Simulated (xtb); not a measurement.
**Molecular dynamics of GeSi₃H₈**

System: GeSi₃H₈, SMILES [SiH2]1[SiH2][GeH2][SiH2]1.
Method: GFN2-xTB (xtb 6.7.1).

The geometry was optimised with GFN2-xTB.

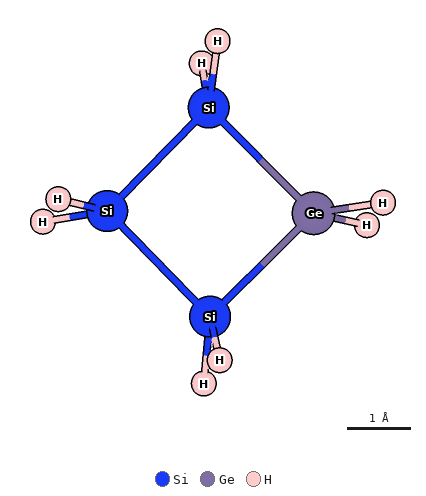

Figure 1. The starting structure (ball-and-stick view, seen at a tilt). Sticks mark near contacts. Bond lengths as drawn: Ge–H 1.52 Å, Ge–Si 2.38 Å, H–Si 1.47 Å and Si–Si 2.36 Å.

### Results in brief

```csv
quantity,value
outcome,finished
trajectory,"10 frames kept, 180 fs"
electrons treated,24
potential energy (first step),−11.144136 hartree
dispersion energy (first step),−0.010230 hartree
basis functions (first step),48
hardware,"1 thread of Intel Xeon @ 2.70GHz, 189 GiB of memory available, shared host"
wall time,19 s
peak memory,0.072 GiB
```

### Remarks

So short a trajectory is not equilibrated.

### Input (struc.tmol)
```
$coord
     -0.618979792121     -2.922215787338      1.021926093675  si
      2.234166505361     -1.208838904662     -1.939501510748  si
      0.614992469998      2.881832340054     -1.001913894015  ge
     -2.258619561414      1.109836152993      1.970190663012  si
      0.539781370238     -4.274768363777      3.154236360919  h
     -2.447478790309     -4.750280148517      0.005461308500  h
      1.921019989250     -2.017981836704     -4.572324639361  h
      4.932582027759     -1.554639888207     -1.407297942270  h
      2.478848243978      4.838020132483     -0.022147590181  h
     -0.507863895993      4.382104807656     -3.181297239024  h
     -4.939044891106      1.521097249495      1.394334421055  h
     -1.949384778380      1.995834246524      4.578333968437  h
$end
```

### File .CHRG
```
0
```

### File .UHF
```
0
```

### File input.inp
```
$md
   temp=200
   time=0.2
   step=0.1
   dump=20
   hmass=1
   shake=0
   nvt=false
$end
```

Launch command:
```bash
xtb struc.tmol --md --input input.inp --gfn2 > out.txt
```

### Log
```
* xtb version 6.7.1
   ID    Z sym.   atoms
    1   14 si     1, 2, 4
    2   32 ge     3
    3    1 h      5-12

           -------------------------------------------------
          |                Calculation Setup                |
           -------------------------------------------------

          program call               : xtb struc.tmol --md --input input.inp --gfn2
          coordinate file            : struc.tmol
          omp threads                :                     1

           -------------------------------------------------
          |                 G F N 2 - x T B                 |
           -------------------------------------------------

      * Hamiltonian:
        H0-scaling (s, p, d)           1.850000    2.230000    2.230000
        zeta-weighting                 0.500000
      * Dispersion:
        s8                             2.700000
        a1                             0.520000
        a2                             5.000000
        s9                             5.000000
      * Repulsion:
        kExp                           1.500000    1.000000
        rExp                           1.000000
      * Coulomb:
        alpha                          2.000000
        third order                    shell-resolved
        anisotropic                    true
        a3                             3.000000
        a5                             4.000000
        cn-shift                       1.200000
        cn-exp                         4.000000
        max-rad                        5.000000

          ...................................................
          :                      SETUP                      :
          :.................................................:
          :  # basis functions                  48          :
          :  # atomic orbitals                  44          :
          :  # shells                           20          :
          :  # electrons                        24          :
          :  max. iterations                   250          :
          :  Hamiltonian                  GFN2-xTB          :
          :  restarted?                      false          :
          :  GBSA solvation                  false          :
          :  PC potential                    false          :
          :  electronic temp.          300.0000000     K    :
          :  accuracy                    1.0000000          :
          :  -> integral cutoff          0.2500000E+02      :
          :  -> integral neglect         0.1000000E-07      :
          :  -> SCF convergence          0.1000000E-05 Eh   :
          :  -> wf. convergence          0.1000000E-03 e    :
          :  Broyden damping             0.4000000          :
          :  net charge                          0          :
          :  unpaired electrons                  0          :
          ...................................................

 iter      E             dE          RMSdq      gap      omega  full diag
   1    -10.9358167 -0.109358E+02  0.895E+00    3.40       0.0  T
   2    -10.8802658  0.555509E-01  0.839E+00    2.62       1.0  T
   3    -11.2071241 -0.326858E+00  0.255E+00    3.37       1.0  T
   4    -11.2247458 -0.176217E-01  0.120E+00    3.22       1.0  T
   5    -11.2260273 -0.128154E-02  0.227E-01    3.22       1.0  T
   6    -11.2260542 -0.269543E-04  0.246E-01    3.23       1.0  T
   7    -11.2260388  0.154839E-04  0.171E-01    3.22       1.0  T
   8    -11.2261309 -0.921021E-04  0.363E-02    3.21       1.0  T
   9    -11.2261306  0.270242E-06  0.186E-02    3.21       1.6  T
  10    -11.2261314 -0.767545E-06  0.968E-03    3.21       3.0  T
  11    -11.2261315 -0.135918E-06  0.265E-03    3.21      10.9  T
  12    -11.2261315 -0.614764E-08  0.107E-03    3.21      26.9  T
  13    -11.2261315 -0.122145E-08  0.552E-04    3.21      52.3  T
  14    -11.2261315 -0.137225E-09  0.314E-04    3.21      91.9  T

   *** convergence criteria satisfied after 14 iterations ***

         #    Occupation            Energy/Eh            Energy/eV
      -------------------------------------------------------------
         1        2.0000           -0.7710582             -20.9816
       ...           ...                  ...                  ...
         6        2.0000           -0.4276711             -11.6375
         7        2.0000           -0.4255837             -11.5807
         8        2.0000           -0.4181992             -11.3798
         9        2.0000           -0.4168301             -11.3425
        10        2.0000           -0.3654950              -9.9456
        11        2.0000           -0.3648914              -9.9292
        12        2.0000           -0.3376794              -9.1887 (HOMO)
        13                         -0.2196307              -5.9765 (LUMO)
        14                         -0.2099076              -5.7119
        15                         -0.2021925              -5.5019
        16                         -0.1801244              -4.9014
        17                         -0.1734794              -4.7206
       ...                                ...                  ...
        44                          1.6383804              44.5826
      -------------------------------------------------------------
                  HL-Gap            0.1180487 Eh            3.2123 eV
             Fermi-level           -0.2786550 Eh           -7.5826 eV

 SCC (total)                   0 d,  0 h,  0 min,  0.011 sec
 SCC setup                      ...        0 min,  0.000 sec (  0.714%)
 Dispersion                     ...        0 min,  0.000 sec (  0.595%)
 classical contributions        ...        0 min,  0.000 sec (  0.139%)
 integral evaluation            ...        0 min,  0.002 sec ( 16.388%)
 iterations                     ...        0 min,  0.006 sec ( 51.527%)
 molecular gradient             ...        0 min,  0.003 sec ( 29.679%)
 printout                       ...        0 min,  0.000 sec (  0.896%)

         :::::::::::::::::::::::::::::::::::::::::::::::::::::
         ::                     SUMMARY                     ::
         :::::::::::::::::::::::::::::::::::::::::::::::::::::
         :: total energy             -11.144136017488 Eh    ::
         :: gradient norm              0.000115261756 Eh/a0 ::
         :: HOMO-LUMO gap              3.212267544292 eV    ::
         ::.................................................::
         :: SCC energy               -11.226109901209 Eh    ::
         :: -> isotropic ES            0.020449821264 Eh    ::
         :: -> anisotropic ES         -0.000369641798 Eh    ::
         :: -> anisotropic XC          0.006955102857 Eh    ::
         :: -> dispersion             -0.010230348231 Eh    ::
         :: repulsion energy           0.081973883721 Eh    ::
         :: add. restraining           0.000000000000 Eh    ::
         :: total charge              -0.000000000000 e     ::
         :::::::::::::::::::::::::::::::::::::::::::::::::::::

           -------------------------------------------------
          |                Property Printout                |
           -------------------------------------------------

    * Orbital Energies and Occupations

         #    Occupation            Energy/Eh            Energy/eV
      -------------------------------------------------------------
         1        2.0000           -0.7710582             -20.9816
         2        2.0000           -0.6822293             -18.5644
         3        2.0000           -0.6297187             -17.1355
         4        2.0000           -0.5618030             -15.2874
         5        2.0000           -0.4338019             -11.8044
         6        2.0000           -0.4276711             -11.6375
         7        2.0000           -0.4255837             -11.5807
         8        2.0000           -0.4181992             -11.3798
         9        2.0000           -0.4168301             -11.3425
        10        2.0000           -0.3654950              -9.9456
        11        2.0000           -0.3648914              -9.9292
        12        2.0000           -0.3376794              -9.1887 (HOMO)
        13                         -0.2196307              -5.9765 (LUMO)
        14                         -0.2099076              -5.7119
        15                         -0.2021925              -5.5019
        16                         -0.1801244              -4.9014
        17                         -0.1734794              -4.7206
        18                         -0.1632401              -4.4420
        19                         -0.1616193              -4.3979
        20                         -0.1448536              -3.9417
        21                         -0.1222124              -3.3256
        22                         -0.1095908              -2.9821
        23                         -0.1024194              -2.7870
       ...                                ...                  ...
        44                          1.6383804              44.5826
      -------------------------------------------------------------
                  HL-Gap            0.1180487 Eh            3.2123 eV
             Fermi-level           -0.2786550 Eh           -7.5826 eV

     #   Z          covCN         q      C6AA      α(0)
     1  14 si       3.721     0.280   102.669    19.400
     2  14 si       3.694     0.319   101.778    19.323
     3  32 ge       3.748    -0.031   172.611    23.584
     4  14 si       3.694     0.319   101.776    19.323
     5   1 h        0.916    -0.122     6.416     3.962
     6   1 h        0.916    -0.122     6.411     3.960
     7   1 h        0.917    -0.123     6.464     3.976
     8   1 h        0.917    -0.123     6.457     3.974
     9   1 h        0.933    -0.075     4.748     3.407
    10   1 h        0.933    -0.075     4.745     3.406
    11   1 h        0.917    -0.124     6.468     3.978
    12   1 h        0.917    -0.123     6.454     3.974

 Mol. C6AA /au·bohr⁶  :       3942.949326
 Mol. C8AA /au·bohr⁸  :     201942.610082
 Mol. α(0) /au        :        112.266919

Wiberg/Mayer (AO) data.
largest (>0.10) Wiberg bond orders for each atom

 ---------------------------------------------------------------------------
     #   Z sym  total        # sym  WBO       # sym  WBO       # sym  WBO
 ---------------------------------------------------------------------------
     1  14 si   3.671 --     6 h    0.889     5 h    0.889     4 si   0.847
                             2 si   0.847
     2  14 si   3.656 --     7 h    0.878     8 h    0.878     1 si   0.847
                             3 ge   0.807
     3  32 ge   3.605 --     9 h    0.874    10 h    0.874     2 si   0.807
                             4 si   0.807
     4  14 si   3.656 --    11 h    0.878    12 h    0.878     1 si   0.847
                             3 ge   0.807
     5   1 h    0.985 --     1 si   0.889
     6   1 h    0.985 --     1 si   0.889
     7   1 h    0.985 --     2 si   0.878
     8   1 h    0.985 --     2 si   0.878
     9   1 h    0.994 --     3 ge   0.874
    10   1 h    0.994 --     3 ge   0.874
    11   1 h    0.985 --     4 si   0.878
    12   1 h    0.985 --     4 si   0.878
 ---------------------------------------------------------------------------

Topologies differ in total number of bonds
Writing topology from bond orders to xtbtopo.mol

molecular dipole:
                 x           y           z       tot (Debye)
 q only:       -0.109      -0.517       0.181
   full:       -0.081      -0.383       0.135       1.053
molecular quadrupole (traceless):
                xx          xy          yy          xz          yz          zz
 q only:        0.972      -0.370      -1.864       0.910       0.904       0.892
  q+dip:        1.578      -0.422      -3.119       2.009       1.399       1.541
   full:        1.686      -0.414      -3.351       2.256       1.481       1.665

           -------------------------------------------------
          | TOTAL ENERGY              -11.144136017488 Eh   |
          | GRADIENT NORM               0.000115261756 Eh/α |
          | HOMO-LUMO GAP               3.212267544292 eV   |
           -------------------------------------------------
           -------------------------------------------------
          |               Molecular Dynamics                |
           -------------------------------------------------
 trajectories on xtb.trj or xtb.trj.<n>

 MD time /ps        :    0.20
 dt /fs             :    0.10
 SCC accuracy       :    2.00
 temperature /K     :  200.00
 max steps          :  2000
 block length (av.) :  5000
 dumpstep(trj) /fs  :   20.00   200
 dumpstep(coords)/fs: 1000.00 10000
 H atoms mass (amu) :     1
 # deg. of freedom  :    36
 SHAKE off
         time (ps)    <Epot>      Ekin   <T>   T     Etot       error
      0    0.00      0.00000   0.0684    0.    0.   -11.07573    0.0000
    200    0.02    -11.05695   0.0274  589.  482.   -11.07866    0.0002
    400    0.04    -11.08194   0.0350  545.  614.   -11.07862    0.0001
    600    0.06    -11.09265   0.0366  571.  642.   -11.07837   -0.0001
    800    0.08    -11.09716   0.0476  570.  835.   -11.07842   -0.0001
   1000    0.10    -11.09952   0.0332  562.  583.   -11.07870    0.0002
   1200    0.12    -11.10192   0.0283  572.  497.   -11.07826   -0.0003
   1400    0.14    -11.10308   0.0355  569.  622.   -11.07826   -0.0003
   1600    0.16    -11.10362   0.0392  562.  687.   -11.07845   -0.0001
   1800    0.18    -11.10494   0.0312  571.  547.   -11.07840   -0.0001
 average properties
 Epot               :  -11.105483719823301
 Epot (accurate SCC):  -11.110971829763935
 Ekin               :   3.2498322843767045E-002
 Etot               :  -11.072985396979533
 T                  :   570.12046526624601
 normal exit of md()

------------------------------------------------------------------------
------------------------------------------------------------------------
 total:
 *  cpu-time:     0 d,  0 h,  0 min, 18.524 sec
 * ratio c/w:     0.998 speedup
 SCF:
 *  cpu-time:     0 d,  0 h,  0 min,  0.011 sec
 * ratio c/w:     0.980 speedup
 MD:
 *  cpu-time:     0 d,  0 h,  0 min, 18.502 sec
 * ratio c/w:     0.998 speedup
```

### Standard error
```
normal termination of xtb
```

### Trajectory as extended XYZ (Å, eV, eV/Å), 10 frames, from step=0 to step=9
```
12
Properties=species:S:1:pos:R:3 step=0 time_fs=0.0 energy=-303.24739
Si   -0.3276   -1.5464    0.5408
Si    1.1823   -0.6397   -1.0263
Ge    0.3254    1.5250   -0.5302
Si   -1.1952    0.5873    1.0426
H     0.2856   -2.2621    1.6691
H    -1.2952   -2.5137    0.0029
H     1.0166   -1.0679   -2.4196
H     2.6102   -0.8227   -0.7447
H     1.3117    2.5602   -0.0117
H    -0.2687    2.3189   -1.6835
H    -2.6136    0.8049    0.7379
H    -1.0316    1.0561    2.4228
12
Properties=species:S:1:pos:R:3 step=1 time_fs=20.0 energy=-302.21267
Si   -0.3730   -1.5478    0.5736
Si    1.2536   -0.7234   -1.1180
Ge    0.3375    1.5760   -0.5360
Si   -1.2174    0.5465    1.1130
H     0.0449   -2.0362    1.9123
H    -1.5460   -2.3712    0.3860
H     1.1547   -1.5623   -2.4439
H     2.7146   -0.3050   -0.9787
H     1.3405    2.6271    0.0067
H    -0.4890    2.2732   -1.6801
H    -2.4078    0.5613    0.3608
H    -1.7708    0.7121    2.5171
12
Properties=species:S:1:pos:R:3 step=2 time_fs=40.0 energy=-302.41731
Si   -0.3625   -1.5457    0.6340
Si    1.2432   -0.7340   -1.1189
Ge    0.3332    1.5884   -0.5273
Si   -1.2469    0.5370    1.0781
H     0.5862   -2.4265    1.3761
H    -0.9949   -2.6465   -0.1905
H     1.0261   -1.3833   -2.4686
H     2.6359   -1.1874   -0.7824
H     1.4579    2.6981   -0.2681
H    -0.5154    2.4733   -1.5764
H    -2.5002    0.7794    0.2852
H    -1.5169    1.1974    2.3795
12
Properties=species:S:1:pos:R:3 step=3 time_fs=60.0 energy=-302.45418
Si   -0.2278   -1.5851    0.5651
Si    1.1292   -0.7010   -1.0231
Ge    0.3368    1.5614   -0.5192
Si   -1.2478    0.5956    0.9812
H     0.1858   -2.1967    1.8567
H    -1.4261   -2.4456    0.1461
H     0.9742   -0.5846   -2.4060
H     2.4272   -1.2996   -0.9110
H     1.3984    2.5636    0.1261
H    -0.4347    2.2390   -1.7498
H    -2.8083    0.6070    0.7846
H    -0.9569    1.1197    2.2844
12
Properties=species:S:1:pos:R:3 step=4 time_fs=80.0 energy=-302.75390
Si   -0.2696   -1.5937    0.5800
Si    1.0954   -0.5898   -1.0135
Ge    0.3387    1.5156   -0.5077
Si   -1.2130    0.5981    0.9189
H     0.4395   -2.0020    1.7894
H    -1.2119   -2.6257    0.2291
H     0.5788   -1.1742   -2.2512
H     2.5728   -0.6272   -1.0414
H     1.1617    2.6517    0.2401
H     0.2151    2.3123   -1.9050
H    -2.6408    0.8762    0.9957
H    -0.7430    0.9567    2.2987
12
Properties=species:S:1:pos:R:3 step=5 time_fs=100.0 energy=-302.37076
Si   -0.3666   -1.5620    0.6563
Si    1.1701   -0.5643   -1.0765
Ge    0.3440    1.5212   -0.5246
Si   -1.2327    0.5453    0.9706
H     0.5837   -2.1139    1.6553
H    -0.7645   -2.8430    0.0794
H     0.7825   -1.2895   -2.4343
H     2.6665   -0.6922   -1.2856
H     1.4828    2.1486    0.4309
H    -0.2315    2.4992   -1.6375
H    -2.4998    1.0569    0.6138
H    -0.8519    1.0777    2.3371
12
Properties=species:S:1:pos:R:3 step=6 time_fs=120.0 energy=-302.22608
Si   -0.3058   -1.5533    0.6466
Si    1.2239   -0.6757   -1.1529
Ge    0.3414    1.5374   -0.5356
Si   -1.2659    0.5760    1.0470
H    -0.0612   -1.9777    2.0645
H    -1.4241   -2.5265    0.2498
H     0.9269   -0.6025   -2.6724
H     2.6237   -0.8007   -0.8487
H     1.4899    2.4663    0.2335
H    -0.1925    2.9375   -1.1988
H    -2.7273    0.3848    0.5571
H    -1.5725    0.8074    2.4463
12
Properties=species:S:1:pos:R:3 step=7 time_fs=140.0 energy=-302.41965
Si   -0.2510   -1.4954    0.6109
Si    1.1761   -0.7528   -1.1487
Ge    0.3308    1.5608   -0.5100
Si   -1.2862    0.5897    1.0604
H     0.5097   -2.5048    1.4251
H    -1.2559   -2.3970   -0.0309
H     1.3680   -1.2129   -2.4794
H     2.5741   -0.9169   -0.7543
H     1.4367    2.1965    0.4661
H    -0.2648    2.4184   -1.7679
H    -2.6120    0.4577    0.2163
H    -1.5434    1.1019    2.4000
12
Properties=species:S:1:pos:R:3 step=8 time_fs=160.0 energy=-302.52600
Si   -0.2059   -1.5001    0.5313
Si    1.1221   -0.7222   -1.0690
Ge    0.3181    1.5336   -0.4835
Si   -1.2509    0.5909    0.9837
H     0.6322   -2.3247    1.4241
H    -1.2398   -2.3692    0.0882
H     0.8842   -1.5402   -2.2294
H     2.5706   -0.7624   -0.6080
H     1.4562    2.6464   -0.1319
H    -0.0272    2.5625   -1.6994
H    -2.6422    0.7865    0.5649
H    -1.2454    1.3586    2.2952
12
Properties=species:S:1:pos:R:3 step=9 time_fs=180.0 energy=-302.30709
Si   -0.2759   -1.5918    0.5776
Si    1.1611   -0.5734   -1.0537
Ge    0.3299    1.5157   -0.5054
Si   -1.2144    0.5941    0.9577
H    -0.1242   -1.6847    2.0267
H    -1.3080   -2.6672    0.3808
H     0.7635   -0.9177   -2.5451
H     2.5947   -0.9458   -1.0869
H     1.5073    2.3393    0.1444
H    -0.5959    2.0756   -1.6395
H    -2.5761    0.8270    0.6728
H    -0.8796    0.9411    2.3456
```

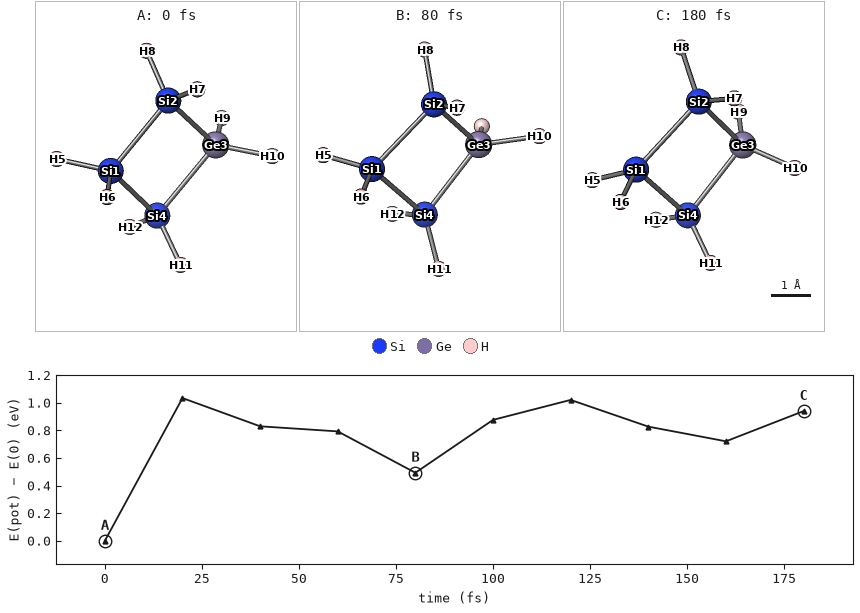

Figure 2. Frames of the molecular dynamics (ball-and-stick, seen at a tilt) above the curves, on which the letters mark them. The trajectory kept here has 10 frames over 180 fs. The potential energy ends 0.940 eV above its first value. After an unweighted best fit of the last frame on the first, the root-mean-square displacement is 0.32 Å, and H5 has moved furthest (0.72 Å).
